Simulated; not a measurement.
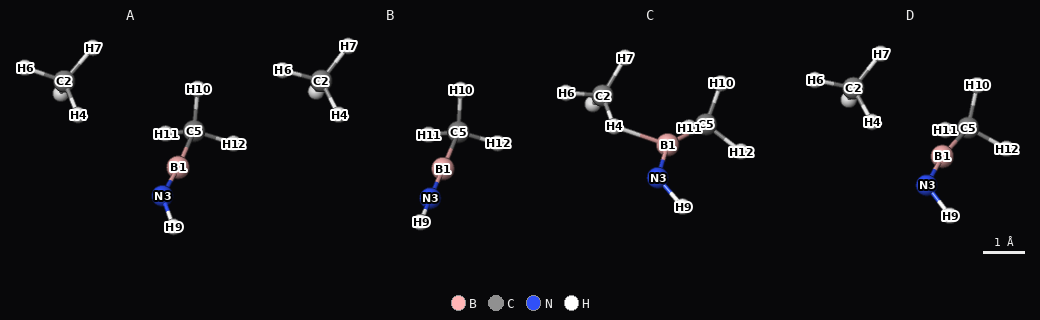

4 geometries from one relaxation of C₂H₈BN (started from a transition state, displaced along its imaginary mode), in shuffled order. Style: ball-and-stick. Shown from a free direction.

The calculation used an electronic-structure code, RKS PBE0-D4/def2-TZVP. Settings: force threshold 0.005 eV/Å; at most 200 steps.

> Order the frames from highest to lowest energy.

C, D, A, B. They are steps 0, 3, 6, 15, at +1.903 eV, +0.610 eV, +0.122 eV relative to the last. After 15 geometry steps the energy has fallen by 1.903 eV. Largest force component: 4.1 eV/Å at the start, 0.0045 eV/Å at the end. The largest move after the best rigid fit is that of the B atom, 1.06 Å. By element the largest moves are B 1.06 Å, N 0.95 Å, H 0.82 Å, C 0.64 Å. Among the contacts that change: B–C 2.023 → 3.723 Å, B–H 1.490 → 2.951 Å, C–H 0.996 → 1.090 Å, B–N 1.306 → 1.238 Å. Among the angles between lasting bonds that change: B–N–H 123.8° → 179.3°, N–B–C 150.2° → 179.7°, H–C–H 88.6° → 109.6°. Cost: 31 s on 4 threads of Arm Neoverse V1 (shared host).
